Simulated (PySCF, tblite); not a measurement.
**C₅H₁₀B₂F₂O: geometry, infrared bands and NMR shifts**

Wanted: the infrared bands and NMR shifts of C₅H₁₀B₂F₂O (`B/C(=C\C)COCB(F)F`), by calculation.

Computed with tblite 0.8.0 and PySCF 2.14.0, with density-fitted response routines of our own, on a single molecule in the gas phase. Atoms count from 0, in the outputs and in this text.

## (1) The starting structure

20 atoms, charge 0, multiplicity 1; geometry from: force field or distance geometry start.

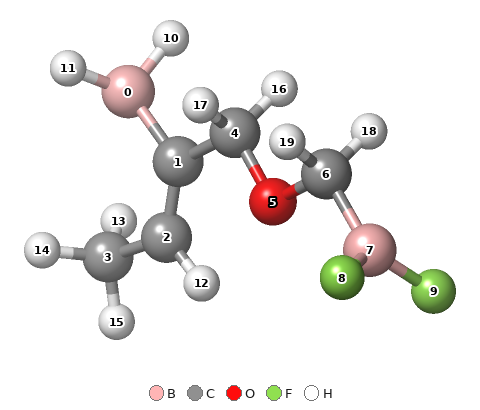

The starting geometry (boron pink, carbon grey, oxygen red, fluorine green, hydrogen white), atoms numbered.

## (2) Geometry optimisation with GFN2-xTB

What the job is given:

```
{"job": {"kind": "relax", "xc": "GFN2-xTB", "basis": "xTB"}, "charge": 0, "multiplicity": 1}
B      2.171300    -0.837700     1.246300
C      1.030900    -0.203200     0.320000
C      1.379800     0.579200    -0.665600
C      2.808500     0.861500    -0.901500
C     -0.371600    -0.571200     0.682000
O     -1.219100     0.065700    -0.231400
C     -2.536900    -0.289000     0.115400
B     -3.518500     0.421600    -0.888000
F     -4.246200     1.587300    -0.416800
F     -3.640200    -0.081600    -2.240000
H      2.069000    -2.020400     1.364500
H      2.377600    -0.252400     2.274500
H      0.566100     0.998500    -1.269900
H      3.434700    -0.065300    -0.971100
H      3.245700     1.571200    -0.135100
H      2.892600     1.362800    -1.881900
H     -0.511500    -1.663100     0.679100
H     -0.654400    -0.149700     1.680600
H     -2.594100    -1.385500     0.074800
H     -2.688800     0.082200     1.161200
```

On the command line:

```bash
$ OMP_NUM_THREADS=1 python probes_run.py task.json out
```

The driver reads the jobs from task.json and runs them one after another.

Log:

```text
step      E/eV     max force
  0    -864.99895    3.873
  1    -865.66537    2.538
  2    -865.90777    3.934
  3    -866.11168    0.982
  4    -866.20232    0.675
  5    -866.28020    0.814
  6    -866.29371    0.493
  7    -866.31012    0.338
  8    -866.32034    0.377
  9    -866.33213    0.264
 10    -866.34108    0.226
 11    -866.34998    0.222
 12    -866.35731    0.240
 13    -866.36328    0.213
 14    -866.36749    0.142
 15    -866.37036    0.150
 16    -866.37294    0.147
 17    -866.37585    0.155
 18    -866.37868    0.144
 19    -866.38099    0.112
 20    -866.38299    0.099
 21    -866.38548    0.149
 22    -866.38910    0.182
 23    -866.39370    0.174
 24    -866.39871    0.166
 25    -866.40438    0.207
 26    -866.41141    0.252
 27    -866.42045    0.259
 28    -866.43033    0.227
 29    -866.43881    0.198
 30    -866.44628    0.228
 31    -866.44756    0.528
 32    -866.45943    0.290
 33    -866.46557    0.183
 34    -866.47512    0.184
 35    -866.47812    0.177
 36    -866.49115    0.202
 37    -866.49852    0.164
 38    -866.50145    0.310
 39    -866.50874    0.227
 40    -866.51445    0.203
 41    -866.53386    0.285
 42    -866.53808    0.165
 43    -866.54608    0.131
 44    -866.55493    0.297
 45    -866.55742    0.202
 46    -866.55960    0.138
 47    -866.56218    0.159
 48    -866.56453    0.140
 49    -866.56774    0.126
 50    -866.57010    0.098
 51    -866.57151    0.106
 52    -866.57308    0.090
 53    -866.57445    0.085
 54    -866.57564    0.085
 55    -866.57644    0.066
 56    -866.57742    0.064
 57    -866.57840    0.075
 58    -866.57952    0.080
 59    -866.58045    0.080
 60    -866.58131    0.061
 61    -866.58208    0.059
 62    -866.58285    0.054
 63    -866.58348    0.050
 64    -866.58403    0.072
 65    -866.58454    0.050
 66    -866.58523    0.046
 67    -866.58578    0.055
 68    -866.58642    0.076
 69    -866.58721    0.086
 70    -866.58836    0.086
 71    -866.59003    0.089
 72    -866.59224    0.094
 73    -866.59437    0.110
 74    -866.59605    0.103
 75    -866.59214    0.450
 76    -866.59792    0.092
 77    -866.59879    0.086
 78    -866.60110    0.243
 79    -866.60289    0.136
 80    -866.60573    0.102
 81    -866.60791    0.122
 82    -866.61004    0.165
 83    -866.61202    0.190
 84    -866.61607    0.149
 85    -866.62088    0.105
 86    -866.62249    0.090
 87    -866.62479    0.088
 88    -866.62646    0.088
 89    -866.62762    0.184
 90    -866.62794    0.161
 91    -866.62967    0.080
 92    -866.63098    0.116
 93    -866.63314    0.187
 94    -866.63499    0.157
 95    -866.63680    0.145
 96    -866.63827    0.066
 97    -866.63930    0.119
 98    -866.64021    0.073
 99    -866.64093    0.073
100    -866.64235    0.113
101    -866.64363    0.131
102    -866.64506    0.117
103    -866.64612    0.066
104    -866.64705    0.077
105    -866.64823    0.085
106    -866.64970    0.110
107    -866.65151    0.085
108    -866.65282    0.084
109    -866.65448    0.101
110    -866.65539    0.063
111    -866.65616    0.041
112    -866.65650    0.040
113    -866.65707    0.034
114    -866.65733    0.039
115    -866.65752    0.038
116    -866.65766    0.034
117    -866.65786    0.042
118    -866.65808    0.043
119    -866.65825    0.037
120    -866.65839    0.032
121    -866.65853    0.031
122    -866.65883    0.034
123    -866.65918    0.040
124    -866.65982    0.069
125    -866.66062    0.093
126    -866.66172    0.096
127    -866.66299    0.077
128    -866.66391    0.085
129    -866.66396    0.134
130    -866.66482    0.044
131    -866.66503    0.035
132    -866.66522    0.021
133    -866.66530    0.018
134    -866.66537    0.016
135    -866.66541    0.013
136    -866.66546    0.012
137    -866.66549    0.014
138    -866.66552    0.013
139    -866.66554    0.012
140    -866.66557    0.012
141    -866.66564    0.018
142    -866.66575    0.022
143    -866.66591    0.027
144    -866.66609    0.033
145    -866.66625    0.026
146    -866.66639    0.019
147    -866.66650    0.023
148    -866.66658    0.021
149    -866.66664    0.020
150    -866.66670    0.018
151    -866.66678    0.025
152    -866.66688    0.021
153    -866.66696    0.019
154    -866.66704    0.020
155    -866.66710    0.017
156    -866.66715    0.015
157    -866.66719    0.012
158    -866.66722    0.010
159    -866.66724    0.010
```

The steps of the relaxation: (not every step is listed)

```csv
step,energy from step 0 (eV),largest force (eV/Å)
0,0.0000,3.8730
1,-0.6664,2.5379
2,-0.9088,3.9342
3,-1.1127,0.9821
4,-1.2034,0.6747
5,-1.2812,0.8144
6,-1.2948,0.4934
7,-1.3112,0.3379
8,-1.3214,0.3775
22,-1.3901,0.1820
36,-1.4922,0.2022
50,-1.5711,0.0985
64,-1.5851,0.0719
78,-1.6021,0.2432
92,-1.6320,0.1160
106,-1.6508,0.1099
120,-1.6594,0.0322
134,-1.6664,0.0160
148,-1.6676,0.0206
154,-1.6681,0.0200
155,-1.6681,0.0171
156,-1.6682,0.0146
157,-1.6682,0.0121
158,-1.6683,0.0102
159,-1.6683,0.0100
```

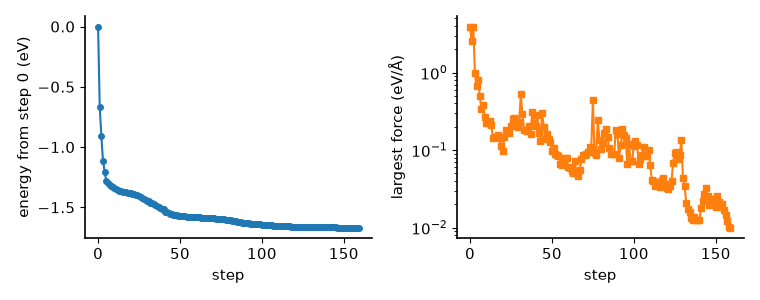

Energy and largest force along the relaxation.

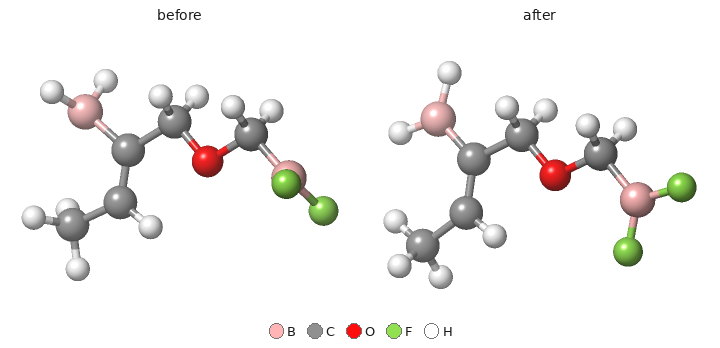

Before and after, at one scale.

Distances of close pairs at the start and the end, largest changes first:

```csv
bond,before (Å),after (Å),change (Å)
B7–F9,1.448,1.309,-0.139
B7–F8,1.453,1.318,-0.134
B0–C1,1.600,1.540,-0.060
C3–H14,1.132,1.091,-0.042
C1–C2,1.306,1.346,+0.040
C3–H13,1.121,1.084,-0.037
B0–H11,1.201,1.167,-0.034
C1–C4,1.494,1.517,+0.022
```

The next job starts from the end point, and lists it.

## (3) Infrared spectrum with GFN2-xTB

What the job is given:

```
{"job": {"kind": "ir", "xc": "GFN2-xTB", "basis": "xTB"}, "charge": 0, "multiplicity": 1}
B      2.125888    -1.089954     1.352913
C      1.112988    -0.321282     0.483646
C      1.405879     0.555197    -0.494532
C      2.751724     0.972276    -0.964365
C     -0.352163    -0.585056     0.774996
O     -1.204426     0.051640    -0.156067
C     -2.569561    -0.203699     0.079501
B     -3.504144     0.520729    -0.979982
F     -4.815876     0.409155    -0.908333
F     -3.077758     1.259699    -1.972870
H      1.730824    -1.819606     2.179099
H      3.278546    -0.968631     1.215615
H      0.583825     1.025342    -1.021753
H      3.550440     0.467202    -0.433502
H      2.864181     2.049430    -0.836757
H      2.843348     0.764924    -2.030572
H     -0.532154    -1.672197     0.758271
H     -0.586018    -0.232201     1.794182
H     -2.762871    -1.291911     0.058398
H     -2.847821     0.119621     1.099074
```

Log:

```text
mode    cm-1     km/mol
  1      27.5      0.54
  2      42.5      2.45
  3      62.2      1.32
  4      98.1     17.09
  5     105.2      0.04
  6     112.5      0.26
  7     162.0      0.78
  8     170.1      0.19
  9     238.7      0.10
 10     254.6      2.01
 11     309.1      0.73
 12     349.5      2.30
 13     367.0      0.69
 14     398.0     35.91
 15     423.1     10.56
 16     501.7     18.61
 17     565.6      2.93
 18     757.7      5.94
 19     792.8     28.67
 20     821.3     96.78
 21     828.9      7.10
 22     839.2     26.18
 23     860.8    129.13
 24     987.3      0.20
 25    1013.6      4.13
 26    1022.0      1.53
 27    1052.5     17.03
 28    1099.0    126.47
 29    1132.0     25.45
 30    1160.9      7.77
 31    1180.3     15.88
 32    1221.3     14.77
 33    1226.7    298.34
 34    1233.7     35.07
 35    1297.1    152.93
 36    1313.6    345.89
 37    1331.5     55.86
 38    1355.3     37.42
 39    1390.5      9.39
 40    1456.7     12.26
 41    1462.6      5.92
 42    1468.6     23.39
 43    1476.5      2.68
 44    1645.4    112.22
 45    2638.0    136.08
 46    2676.0    128.33
 47    2788.2     50.58
 48    2809.0     53.74
 49    2835.3     49.57
 50    2854.7     57.13
 51    2992.4     18.72
 52    3009.6     20.65
 53    3049.9      8.40
 54    3085.4     25.55
```

Which atoms move in the most intense modes:

```csv
cm⁻¹,km/mol,atoms
861,129.1,"H12 37 %, H10 16 %, B0 14 %, H11 13 %"
1099,126.5,"O5 46 %, C6 30 %, C4 10 %"
1227,298.3,"B7 41 %, F8 16 %, H18 13 %, H19 13 %"
1297,152.9,"B7 21 %, H16 14 %, C6 14 %, H17 11 %"
1314,345.9,"B7 67 %, F9 19 %"
1645,112.2,"C2 48 %, C1 44 %"
2638,136.1,"H10 82 %, H11 12 %"
2676,128.3,"H11 80 %, B0 10 %"
```

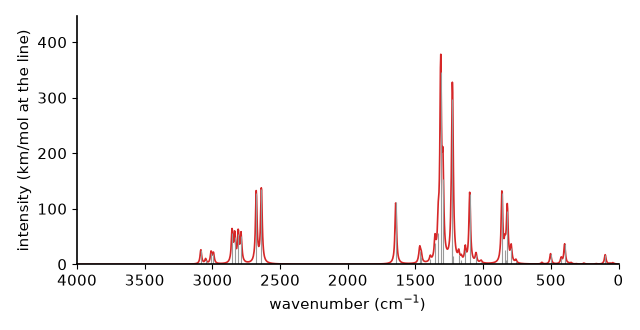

The infrared spectrum from these modes, unscaled. Lines are broadened to a width of 14 cm⁻¹ (Lorentzian).

## (4) NMR shieldings: PBE0/pcSseg-1

The job, as its differences from that of step 3:

```diff
@@ -1,2 +1,2 @@
-{"job": {"kind": "ir", "xc": "GFN2-xTB", "basis": "xTB"}, "charge": 0, "multiplicity": 1}
+{"job": {"kind": "nmr", "xc": "PBE0", "basis": "pcSseg-1"}, "charge": 0, "multiplicity": 1}
 B      2.125888    -1.089954     1.352913
```

Method: GIAO PBE0/pcSseg-1 NMR shielding, non-relativistic, gas phase.

Log:

```text
coarse grid: 17064 points
cycle   1  E = -520.4052821072  dE =  1.121e+00  |g| = 8.015e-01  |ddm| = 3.860e+00
cycle   2  E = -520.3115939480  dE =  9.369e-02  |g| = 1.131e+00  |ddm| = 1.341e+00
cycle   3  E = -520.5206792212  dE = -2.091e-01  |g| = 9.095e-02  |ddm| = 8.151e-01
cycle   4  E = -520.5220298221  dE = -1.351e-03  |g| = 4.396e-02  |ddm| = 9.885e-02
cycle   5  E = -520.5223850456  dE = -3.552e-04  |g| = 1.278e-02  |ddm| = 3.927e-02
cycle   6  E = -520.5224132206  dE = -2.817e-05  |g| = 4.185e-03  |ddm| = 1.139e-02
cycle   7  E = -520.5224173559  dE = -4.135e-06  |g| = 1.189e-03  |ddm| = 4.191e-03
final grid: 166592 points
cycle   8  E = -520.6000616043  dE = -7.505e-05  |g| = 1.215e-02  |ddm| = 3.386e-02
cycle   9  E = -520.6000389922  dE =  2.261e-05  |g| = 1.658e-02  |ddm| = 1.960e-02
cycle  10  E = -520.6000907237  dE = -5.173e-05  |g| = 1.609e-03  |ddm| = 1.199e-02
cycle  11  E = -520.6000913008  dE = -5.771e-07  |g| = 2.284e-04  |ddm| = 1.689e-03
cycle  12  E = -520.6000913104  dE = -9.572e-09  |g| = 1.213e-04  |ddm| = 2.905e-04
cycle  13  E = -520.6000913135  dE = -3.067e-09  |g| = 3.933e-05  |ddm| = 1.123e-04
cycle  14  E = -520.6000913138  dE = -3.872e-10  |g| = 1.006e-05  |ddm| = 3.935e-05
converged SCF energy = -520.6000913138

GIAO shielding tensors (ppm)
atom      isotropic    diamagn.    paramagn.     s11        s22        s33       span
  0 B       34.464     192.778    -158.314    -20.604    -11.819    135.813    156.417
  1 C       36.377     259.160    -222.782    -75.724     23.093    161.763    237.487
  2 C       18.859     256.904    -238.045    -97.456    -11.995    166.027    263.483
  3 C      165.447     248.278     -82.831    143.636    170.060    182.645     39.010
  4 C      103.071     248.442    -145.371     72.102     85.009    152.101     79.999
  5 O      311.768     403.341     -91.573    292.699    308.884    333.723     41.024
  6 C      126.083     249.217    -123.134     96.518     97.985    183.744     87.226
  7 B       72.784     192.053    -119.269     48.834     83.162     86.356     37.523
  8 F      248.642     461.337    -212.695     75.287    294.075    376.565    301.277
  9 F      238.879     470.723    -231.843     54.248    284.058    378.331    324.083
 10 H       25.089      30.586      -5.497     19.131     27.430     28.707      9.575
 11 H       24.327      31.132      -6.805     18.162     26.541     28.278     10.117
 12 H       23.927      35.882     -11.956     19.201     20.336     32.243     13.042
 13 H       28.586      30.094      -1.508     23.981     28.202     33.574      9.593
 14 H       29.724      28.082       1.642     25.932     27.696     35.545      9.613
 15 H       29.711      28.303       1.408     25.828     27.874     35.432      9.604
 16 H       27.384      33.347      -5.963     23.534     26.307     32.311      8.777
 17 H       27.299      33.019      -5.720     23.810     26.316     31.772      7.961
 18 H       27.993      29.565      -1.572     24.257     26.578     33.144      8.887
 19 H       27.970      29.525      -1.554     24.276     26.496     33.138      8.862
```

Wall time 43 s (1 thread of Arm Neoverse V1, shared host); peak memory 0.96 GiB.

Shifts follow as δ = σ(reference) − σ, with reference shieldings (ppm) from runs at the same level and on the same kind of geometry: ¹H TMS 31.72, ¹³C TMS 186.9, ¹⁹F CFCl3 170.9, ¹⁷O H2O 336.1, ¹¹B BF3·OEt2 100.1. The references are single molecules in the gas phase, so shifts against H2O, NH3, PH3, H3PO4 or CFCl3 are not on the usual liquid scales and can be off by tens of ppm. Atoms listed in one row are averaged.

```csv
atoms,environment,σ (ppm),δ (ppm),δ scaled to CDCl3
C2,alkene CH,18.9,168.1,162.1
C1,fully substituted alkene carbon,36.4,150.5,145.0
C4,allylic sp3 CH2 bonded to O,103.1,83.9,79.9
C6,sp3 CH2 bonded to B and O,126.1,60.8,57.5
C3,allylic methyl carbon,165.4,21.5,19.0
H12,hydrogen on an alkene CH,23.93,7.79,7.45
"H10, H11",hydrogen on a boron bonded to C,24.71,7.01,–
"H16, H17",hydrogen on an allylic sp3 CH2 bonded to O,27.34,4.38,4.23
"H18, H19",hydrogen on an sp3 CH2 bonded to B and O,27.98,3.74,3.63
"H13, H14, H15",hydrogen on an allylic methyl carbon,29.34,2.38,2.35
B0,"boron bonded to C, 2 H",34.5,65.6,–
B7,"boron bonded to C, 2 F",72.8,27.3,–
O5,ether oxygen,311.8,24.3,–
"F8, F9",fluorine bonded to B,243.8,-72.8,–
```

The scaled column applies a straight-line fit of computed shieldings to shifts measured in CDCl3, and one for carbons that bear F (root-mean-square error 0.16 ppm for H, 1.9 ppm for C).

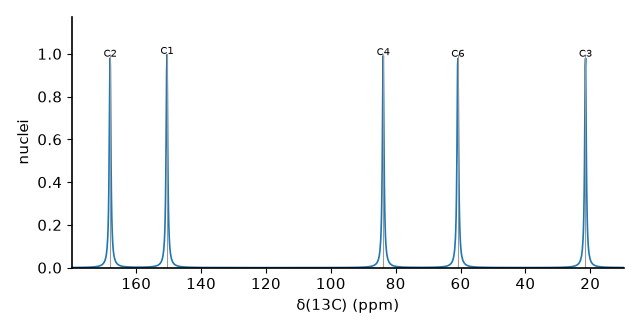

¹³C lines at the computed shifts, without couplings. Lines are broadened to a width of 0.59 ppm (Lorentzian).

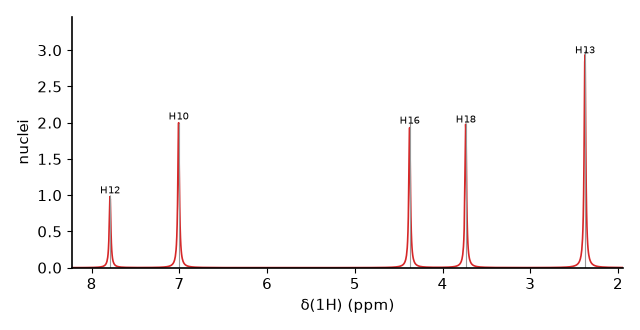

¹H lines at the computed shifts, without couplings. Lines are broadened to a width of 0.02 ppm (Lorentzian).

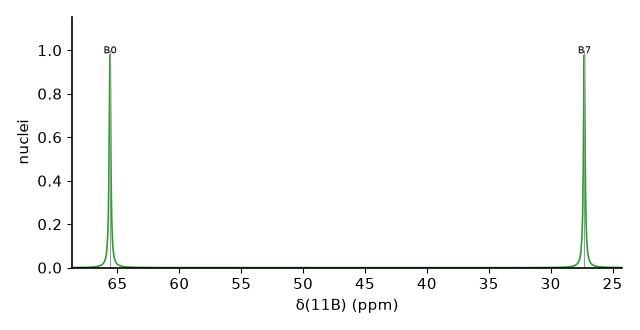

¹¹B lines at the computed shifts, without couplings. Lines are broadened to a width of 0.15 ppm (Lorentzian).

Charges from the same density, by scheme (e):

```csv
atoms,Mulliken,IAO,Hirshfeld,ESP fit
B0,0.22,-0.01,0.12,0.32
C1,-0.51,-0.15,-0.09,-0.24
C2,-0.09,-0.05,0.01,0.14
C3,-0.21,-0.43,-0.11,-0.53
C4,0.19,-0.04,0.00,0.05
O5,-0.54,-0.38,-0.13,-0.30
C6,-0.18,-0.24,-0.07,-0.33
B7,0.76,0.76,0.33,0.87
"F8, F9",-0.28,-0.31,-0.14,-0.33
```

Mulliken charges:

B0 0.22; C1 -0.51; C2 -0.09; C3 -0.21; C4 0.19; O5 -0.54; C6 -0.18; B7 0.76; F8 -0.29; F9 -0.27; H10 -0.02; H11 -0.02; H12 0.12; H13 0.13; H14 0.13; H15 0.13; H16 0.11; H17 0.11; H18 0.12; H19 0.12

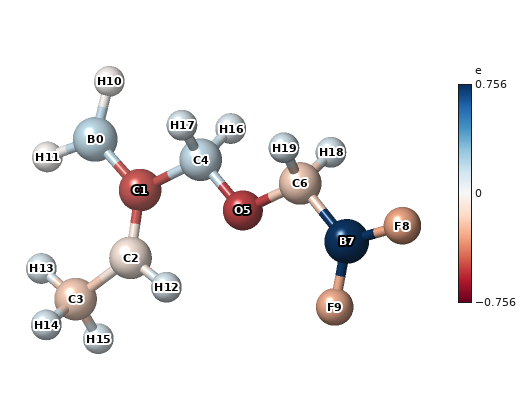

Mulliken charges, as colours on the atoms.

Mayer bond orders: B0–C1 1.06, C1–C2 1.76, C2–C3 1.09, C1–C4 1.05, C4–O5 0.91, O5–C6 0.90, C6–B7 0.97, B7–F8 1.12, B7–F9 1.16.

## (5) Results

| quantity | value |
| --- | --- |
| strongest single infrared mode (GFN2-xTB) | 1314 cm⁻¹, 346 km/mol |
| zero-point energy (GFN2-xTB) | 92.0 kcal/mol |
| ¹³C shifts against TMS (PBE0/pcSseg-1) | 168.1, 150.5, 83.9, 60.8, 21.5 ppm |
| ¹H shifts against TMS (PBE0/pcSseg-1, means over atoms taken as alike) | 7.79, 7.01, 4.38, 3.74, 2.38 ppm |
| ¹¹B shifts against BF3·OEt2 (PBE0/pcSseg-1) | 65.6, 27.3 ppm |
| ¹⁷O shifts against H2O (PBE0/pcSseg-1) | 24.3 ppm |
| ¹⁹F shifts against CFCl3 (PBE0/pcSseg-1, means over atoms taken as alike) | -72.8 ppm |

**Reading.** The optimisation took 159 steps and gained 1.668 eV; among the close pairs (by a distance rule), B7–F9 changed most, from 1.448 to 1.309 Å. All 54 modes are real, so the xTB geometry is a minimum. The strongest single mode, at 1314 cm⁻¹, moves mainly B7. GFN2-xTB is a fitted tight-binding method: band positions and strengths are rough. Its intensities can rank the bands wrongly. H12 (hydrogen on an alkene CH) lies farthest downfield among hydrogen, at 7.79 ppm; olefinic region. At PBE0/pcSseg-1: Shielding is most anisotropic at F8, F9 (span 313 ppm, paramagnetic term -222 ppm).
